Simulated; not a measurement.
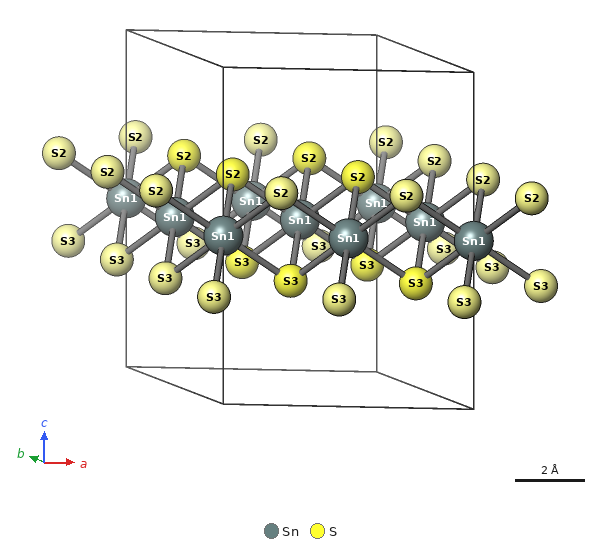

*The input geometry (ball-and-stick view of the 2 × 2 repeat of the cell, with the vacuum cut short, seen slightly off an axis; neighbours outside the cell are drawn fainter; atoms are numbered from 1 in the order of the input).*

Single-point calculation of SnS₂

System: SnS₂ (slab, 3 atoms in the cell).
Method: independent-particle optics of PBE with spin-orbit coupling bands, plane waves, PAW.

The geometry comes from this level: r2SCAN. Figures and captions count atoms from 1; the log counts them from 0 in places.

Input file
```yaml
crystal:
  lattice:
    - [3.6705802759, 0.0, 0.0]
    - [-1.8352901379, 3.1788157656, 0.0]
    - [0.0, 0.0, 29.6879249488]
  atoms:
    - { symbol: Sn, position: [0.0, 0.0, 0.3031535554] }
    - { symbol: S, position: [0.3333333333, 0.6666666667, 0.3523903117] }
    - { symbol: S, position: [0.6666666667, 0.3333333333, 0.253916799] }
  periodic: [true, true, false]
kpoints:
  mp_grid: { grid: [6, 6, 1] }
hamiltonian:
  xc: pbe
scf:
  occupations: { method: fixed }
  n_extra_bands: 28
magnetization:
  noncollinear: true
  spin_orbit: true
output:
  optics: { e_range: [0, 13], de: 0.05, sigma: 0.1, bands: scf }
```

Run as:
```bash
dft run input.yaml --threads 4 --pin off --max-ram 5529MiB --backend cpu --events-out ev --progress --plain --runs-dir out
```

The program's output
```
scf.n_extra_bands = 28 over 26 filled bands (N_el = 26.0): the run solves 54 bands
Engine: dft, aarch64-unknown-linux-gnu
Pseudopotentials: kind: paw_fr
Pseudopotential: Sn, paw_fr, valence charge 14, recommended cutoff 420 eV (normal), Sn.paw#standard-fr
Pseudopotential: S, paw_fr, valence charge 6, recommended cutoff 420 eV (normal), S.paw#standard-fr
Functional definition: PBE
  parameter kappa = 0.804
  parameter beta = 0.06672455060314922
  exchange = pbe_x(kappa = kappa, mu = beta*pi^2/3)
  correlation = pbe_c(beta = beta)
non-collinear run that drives no moment, with spin-orbit: no starting moment large enough to seed its density (crystal.atoms[].spin), no starting occupations that ask for one, no magnetisation constraint and no magnetic field, so the semilocal B_xc is pinned to zero
Crystal: 3 atoms, lattice volume = 346.402 Å³
Basis set: ecut = 420 eV, 6759 PW (Γ)
Bands: 54, of which v1, the nominal top of the filled ones, is band 26 counted from 1 (25 counted from 0)
Symmetry: 12 space group operations + 12 with time reversal
Magnetic group: BNS 164.86 (UNI 1316), of the structure as read, at distance tolerance 7.0e-5 Å
k-points: 7 of 36
Projection manifold: j_resolved (fully-relativistic pseudo-atomic orbitals)
Non-local potential: Sn, projectors of the file, l = 0: 2, l = 1: 4, l = 2: 4, l = 3: 4
Non-local potential: S, projectors of the file, l = 0: 2, l = 1: 4, l = 2: 4
PAW form: soft (Blöchl's): semilocal exchange-correlation on the pseudo side does not see the compensation charge
PAW one-centre angular grid: Sn, 590 points (default); XC on 64 Gauss nodes
PAW one-centre angular grid: S, 110 points (default); XC on 64 Gauss nodes
Initial density: superposition of atomic densities (neutral atoms: chi_scale 0, normalization atom)
Initial wavefunctions: pseudopotential atomic-orbital guess
Functional: x = pbe(κ = 0.804, μ = 0.2195149727645171), c = pbe(β = 0.06672455060314922)
SCF iter   1: F=—  HF=-7832.131096 eV  |F-HF|=—  |Δ(HF+E_count)|=         —  Δρ=1.90e-2  dr2=1.80e0  dr2_m=0.00e0 (ungated)  ethr=3.10e-3  |M|=0.00e0 ∫|m|=0.00e0 μB  |m|>n=0.0e0 m-floor=0.0e0 τ_xc=0.0e0  β_m=0.30  ⟨swp⟩=6.9  Hψ=822  notcnv=0  defer=164
preconditioner: auto → none  [insulator: Δε(μ)=2.125 eV  Ē_g=19.549 eV  n_scr=16 (ndim 8)  ℏωp=10.2 eV  f_vac=0.766  ε∞_Penn≈1.3]
SCF iter   2: F=—  HF=-7831.651773 eV  |F-HF|=—  |Δ(HF+E_count)|=   4.79e-1  Δρ=1.01e-2  dr2=3.03e-1  dr2_m=0.00e0 (ungated)  ethr=3.10e-3  |M|=0.00e0 ∫|m|=0.00e0 μB  |m|>n=0.0e0 m-floor=0.0e0 τ_xc=0.0e0  β_m=0.38  ⟨swp⟩=4.0  Hψ=353  notcnv=0  defer=168
SCF iter   3: F=—  HF=-7831.609244 eV  |F-HF|=—  |Δ(HF+E_count)|=   4.25e-2  Δρ=5.30e-3  dr2=5.33e-2  dr2_m=0.00e0 (ungated)  ethr=1.16e-3  |M|=0.00e0 ∫|m|=0.00e0 μB  |m|>n=0.0e0 m-floor=0.0e0 τ_xc=0.0e0  β_m=0.43  ⟨swp⟩=3.7  Hψ=238  notcnv=0  defer=168
SCF iter   4: F=—  HF=-7831.607014 eV  |F-HF|=—  |Δ(HF+E_count)|=   2.23e-3  Δρ=2.09e-3  dr2=7.72e-3  dr2_m=0.00e0 (ungated)  ethr=2.05e-4  |M|=0.00e0 ∫|m|=0.00e0 μB  |m|>n=0.0e0 m-floor=0.0e0 τ_xc=0.0e0  β_m=0.52  ⟨swp⟩=3.4  Hψ=200  notcnv=0  defer=168
SCF iter   5: F=—  HF=-7831.607965 eV  |F-HF|=—  |Δ(HF+E_count)|=   9.51e-4  Δρ=3.62e-4  dr2=3.45e-4  dr2_m=0.00e0 (ungated)  ethr=2.97e-5  |M|=0.00e0 ∫|m|=0.00e0 μB  |m|>n=0.0e0 m-floor=0.0e0 τ_xc=0.0e0  β_m=0.76  ⟨swp⟩=2.6  Hψ=229  notcnv=0  defer=168
SCF iter   6: F=—  HF=-7831.607765 eV  |F-HF|=—  |Δ(HF+E_count)|=   2.00e-4  Δρ=9.77e-5  dr2=1.94e-5  dr2_m=0.00e0 (ungated)  ethr=1.33e-6  |M|=0.00e0 ∫|m|=0.00e0 μB  |m|>n=0.0e0 m-floor=0.0e0 τ_xc=0.0e0  β_m=0.88  ⟨swp⟩=3.1  Hψ=273  notcnv=0  defer=168
SCF iter   7: F=—  HF=-7831.607763 eV  |F-HF|=—  |Δ(HF+E_count)|=   2.78e-6  Δρ=2.64e-5  dr2=2.71e-6  dr2_m=0.00e0 (ungated)  ethr=7.46e-8  |M|=0.00e0 ∫|m|=0.00e0 μB  |m|>n=0.0e0 m-floor=0.0e0 τ_xc=0.0e0  β_m=0.86  ⟨swp⟩=3.3  Hψ=279  notcnv=0  defer=168
SCF iter   8: F=—  HF=-7831.607749 eV  |F-HF|=—  |Δ(HF+E_count)|=   1.39e-5  Δρ=8.90e-6  dr2=2.34e-7  dr2_m=0.00e0 (ungated)  ethr=1.04e-8  |M|=0.00e0 ∫|m|=0.00e0 μB  |m|>n=0.0e0 m-floor=0.0e0 τ_xc=0.0e0  β_m=0.84  ⟨swp⟩=2.6  Hψ=287  notcnv=0  defer=168
SCF iter   9: F=—  HF=-7831.607749 eV  |F-HF|=—  |Δ(HF+E_count)|=   1.08e-7  Δρ=1.73e-6  dr2=1.20e-8  dr2_m=0.00e0 (ungated)  ethr=8.98e-10  |M|=0.00e0 ∫|m|=0.00e0 μB  |m|>n=0.0e0 m-floor=0.0e0 τ_xc=0.0e0  β_m=0.92  ⟨swp⟩=2.7  Hψ=227  notcnv=0  defer=168
SCF iter  10: F=—  HF=-7831.607749 eV  |F-HF|=—  |Δ(HF+E_count)|=   3.63e-9  Δρ=2.57e-7  dr2=4.92e-10  dr2_m=0.00e0 (ungated)  ethr=4.63e-11  |M|=0.00e0 ∫|m|=0.00e0 μB  |m|>n=0.0e0 m-floor=0.0e0 τ_xc=0.0e0  β_m=0.83  ⟨swp⟩=3.3  Hψ=267  notcnv=0  defer=168
SCF iter  11: F=—  HF=-7831.607749 eV  |F-HF|=—  |Δ(HF+E_count)|=  1.46e-10  Δρ=5.72e-8  dr2=2.52e-11  dr2_m=0.00e0 (ungated)  ethr=1.89e-12  |M|=0.00e0 ∫|m|=0.00e0 μB  |m|>n=0.0e0 m-floor=0.0e0 τ_xc=0.0e0  β_m=0.91  ⟨swp⟩=3.4  Hψ=242  notcnv=0  defer=168
SCF iter  12: F=-7831.607749 eV  HF=-7831.607749 eV  |F-HF|=1.00e-11  |Δ(HF+E_count)|=  9.09e-13  Δρ=1.18e-8  dr2=8.20e-13  dr2_m=0.00e0 (ungated)  ethr=1.00e-12  |M|=0.00e0 ∫|m|=0.00e0 μB  |m|>n=0.0e0 m-floor=0.0e0 τ_xc=0.0e0  ⟨swp⟩=30.3  Hψ=2406  notcnv=0
SCF 1 converged in 12 iterations: F = -7831.607749 eV  dr2 = 8.20e-13
  greatest PAW one-centre occupation: 0.993 electrons in one spin orbital (limit 2), on the Sn atom at site 0 (counted from 0), in its partial waves of l = 2
```

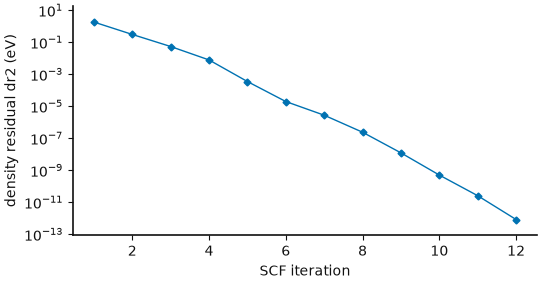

*Convergence of the self-consistent field: density residual dr2 against the SCF iteration.*

The residual falls at every step.

```
Optics k sum: 0 of 7 k-points
Optics k sum: 1 of 7 k-points
Optics k sum: 2 of 7 k-points
Optics k sum: 3 of 7 k-points
Optics k sum: 4 of 7 k-points
Optics k sum: 5 of 7 k-points
Optics k sum: 6 of 7 k-points
Optics k sum: 7 of 7 k-points
Optics k sum: 0 of 7 k-points
Optics k sum: 1 of 7 k-points
Optics k sum: 2 of 7 k-points
Optics k sum: 3 of 7 k-points
Optics k sum: 4 of 7 k-points
Optics k sum: 5 of 7 k-points
Optics k sum: 6 of 7 k-points
Optics k sum: 7 of 7 k-points
SCF converged after 12 iterations
Magnetization: |M| = 0.0000 μB,  M = (+0.0000, +0.0000, +0.0000) μB
Absolute magnetization: 0.0000 μB (∫|m|)
  site 0: m = (+0.0000, +0.0000, +0.0000) μB, |m| = 0.0000 μB  (R = 1.06 Å)
  site 1: m = (+0.0000, +0.0000, +0.0000) μB, |m| = 0.0000 μB  (R = 1.06 Å)
  site 2: m = (+0.0000, +0.0000, +0.0000) μB, |m| = 0.0000 μB  (R = 1.06 Å)
Free energy (F): -7831.607749 eV
Harris-Foulkes:  -7831.607749 eV  (|F-HF|=1.00e-11)
Internal energy: -7831.607749 eV  (E = F + TS)
E sigma→0 (E₀):  -7831.607749 eV
Fermi energy:    -6.809566 eV
--- Per-component energies (eV) ---
  E_band       = -459.234283
  E_kinetic    = 400.668048
  E_local      = -33269.829068  (includes V_loc(G=0)·N_el)
  E_nonlocal   = 27.182265
  E_hartree    = 16513.303685
  E_xc         = -574.797150
  E_vxc        = -268.584761  (∫ρ·V_xc dr)
  E_paw        = -5345.649321  (= ΣΔE_a)
  E_vpaw       = -375.278167  (= ΣTr[D̂ρ^β])
  E_aug_tail   = 0.000003  (compensation charges beyond the density's cutoff)
  E_ewald      = 14417.513790
  E_smearing   = -0.000000  (= −TS)
  E_closure    = 0.000000  (closes the sum)
  Σ components = -7831.607749   (vs F -7831.607749, Δ=0.00e0)
--- Band table (eV; the first three rows and the last of 7) ---
  k-point 0: bands = ["-28.1331", "-28.1331", "-28.1067", "-28.1067", "-27.1177", "-27.1177", "-27.0750", "-27.0750", "-27.0679", "-27.0679", "-20.2451", "-20.2451", "-18.4509", "-18.4509", "-11.6026", "-11.6026", "-7.6042", "-7.6042", "-7.3577", "-7.3577", "-7.2363", "-7.2363", "-6.9393", "-6.9393", "-6.8942", "-6.8942", "-4.3385", "-4.3385", "-3.0120", "-3.0120", "-1.5360 (-1.5360°)", "-1.5360 (-1.5360°)", "-1.1597 (-1.1596°)", "-1.1597 (-1.1596°)", "-0.3866 (-0.3920°)", "-0.3866 (-0.3920°)", "-0.3837 (-0.3890°)", "-0.3837 (-0.3890°)", "0.5526", "0.5526", "0.5651", "0.5651", "1.8954", "1.8954", "1.9655", "1.9655", "2.5789", "2.5789", "2.5902", "2.5902", "2.8500", "2.8500", "3.7933", "3.7933"]
  k-point 1: bands = ["-28.1309", "-28.1309", "-28.1082", "-28.1082", "-27.1155", "-27.1155", "-27.0819", "-27.0819", "-27.0625", "-27.0625", "-19.9442", "-19.9442", "-18.2409", "-18.2409", "-11.7423", "-11.7423", "-8.9280", "-8.9280", "-7.9925", "-7.9925", "-7.8479", "-7.8479", "-7.4508", "-7.4508", "-6.8096", "-6.8096", "-3.8101", "-3.8101", "-2.1507", "-2.1507", "-1.1471 (-1.1471°)", "-1.1471 (-1.1471°)", "-0.7072 (-0.7072°)", "-0.7072 (-0.7072°)", "-0.1285 (-0.1305°)", "-0.1285 (-0.1305°)", "0.2248 (0.2087°)", "0.2248 (0.2087°)", "0.8435", "0.8435", "1.0346", "1.0346", "1.3583", "1.3583", "2.3430", "2.3430", "2.3910", "2.3910", "2.6501", "2.6501", "3.0741", "3.0741", "3.4899", "3.4899"]
  k-point 2: bands = ["-28.1315", "-28.1315", "-28.1084", "-28.1084", "-27.1247", "-27.1247", "-27.0845", "-27.0845", "-27.0464", "-27.0464", "-19.1292", "-19.1292", "-17.8431", "-17.8431", "-12.7127", "-12.7127", "-10.4874", "-10.4874", "-8.8377", "-8.8377", "-8.7037", "-8.7037", "-7.2675", "-7.2675", "-6.9514", "-6.9514", "-4.6628", "-4.6628", "-1.8357", "-1.8357", "-0.5416", "-0.5416", "-0.1113 (-0.1113°)", "-0.1113 (-0.1113°)", "0.4175 (0.4176°)", "0.4175 (0.4176°)", "1.0185 (1.0173°)", "1.0185 (1.0173°)", "1.4930 (1.4732°)", "1.4930 (1.4732°)", "2.0994", "2.0994", "2.2856", "2.2856", "3.1503", "3.1503", "3.2683", "3.2683", "3.7985", "3.7985", "4.0894", "4.0894", "4.5165", "4.5165"]
  k-point 6: bands = ["-28.1218", "-28.1218", "-28.1167", "-28.1167", "-27.1111", "-27.1111", "-27.1015", "-27.1015", "-27.0439", "-27.0439", "-17.8963", "-17.8963", "-17.8784", "-17.8784", "-13.7132", "-13.7132", "-10.3974", "-10.3974", "-10.3054", "-10.3054", "-9.9118", "-9.9118", "-7.3988", "-7.3988", "-7.3876", "-7.3876", "-4.0171", "-4.0171", "-0.6402", "-0.6402", "-0.4284", "-0.4284", "0.8229", "0.8229", "1.7222", "1.7222", "2.3771", "2.3771", "2.3888", "2.3888", "2.6728", "2.6728", "4.3121 (4.3112°)", "4.3121 (4.3112°)", "4.3569 (4.3554°)", "4.3569 (4.3554°)", "4.3662 (4.3647°)", "4.3662 (4.3647°)", "4.4140 (4.4125°)", "4.4140 (4.4125°)", "4.7783", "4.7783", "5.1252", "5.1252"]
  ° read free of the cell's end (the report's vacuum.weakly_bound_levels)
```

File optics_head.txt
```
# E[eV]	eps2_xx	eps2_yy	eps2_zz	eps2_xy	eps2_xz	eps2_yz	eps1_xx	eps1_yy	eps1_zz	eps1_xy	eps1_xz	eps1_yz	loss_summed_bands_xx	loss_summed_bands_yy	loss_summed_bands_zz
# format = dft-optics/6
# eps_inf(xx yy zz) = 2.470787 2.470787 2.052106
# eps_inf_bands = summed_by_request
# eps_inf_summed_bands(xx yy zz) = 2.470787 2.470787 2.052106
# k_sum = mesh_cells
# eps2_relative_error = 0.0061
# eps_inf_relative_error = 0.0037
# f_sum_n_eff(xx yy zz) = 13.102267 13.102267 12.804041 of n_electrons = 26.000000
# f_sum_n_eff_momentum_only(xx yy zz) = 14.214002 14.214002 13.913989
# loss_f_sum_n_eff(xx yy zz) = 13.103855 13.103855 12.803671
# perfect_screening_sum(xx yy zz) = 0.595271 0.595271 0.512696
# perfect_screening_sum_on_rows(xx yy zz) = 0.595271 0.595271 0.512696
# the maxima of the summed bands' own loss function (the loss_summed_bands columns) are measured between the rows too: peak_sampling_summed_bands says what part of their heights the rows count for, and missed_extrema_summed_bands lists those of which they count for under four fifths, the half width
# peak_sampling_summed_bands_xx(least_part_sampled least_sampled_at_ev n_extrema n_missed) = 9.805850e-1 6.974783494766664 14 0
# peak_sampling_summed_bands_yy(least_part_sampled least_sampled_at_ev n_extrema n_missed) = 9.805850e-1 6.974783494766664 14 0
# peak_sampling_summed_bands_zz(least_part_sampled least_sampled_at_ev n_extrema n_missed) = 9.894120e-1 5.574477322647996 13 0
# n_bands = 54
# the loss_summed_bands columns' heights are not shown to be converged in n_bands (the SCF's count)
# valid_up_to_ev = 9.934365
# loss_band_truncation_warned_of = loss_summed_bands_xx loss_summed_bands_yy
# least_direct_gap_ev = 1.881478e0 at k(fractional) = 0.000000 -0.500000 0.000000, k_point = 3, channel = 0, bands = 25 26 (counted from 0)
# evaluated_top_ev = 34.400000
# all_electron_strengths = true
```

Summary

```csv
quantity,value
outcome,converged
electrons treated,26
free energy,−7831.6077 eV
Fermi energy,−6.810 eV
gap on the k-point mesh,1.64 eV
net moment of the cell,0.00 μB
integrated absolute moment,0.00 μB
hardware,"4 threads of Arm Neoverse V1, 24 GiB of memory available, shared host"
wall time,42 s (CPU time 2.5 min)
peak memory,1.3 GiB
```
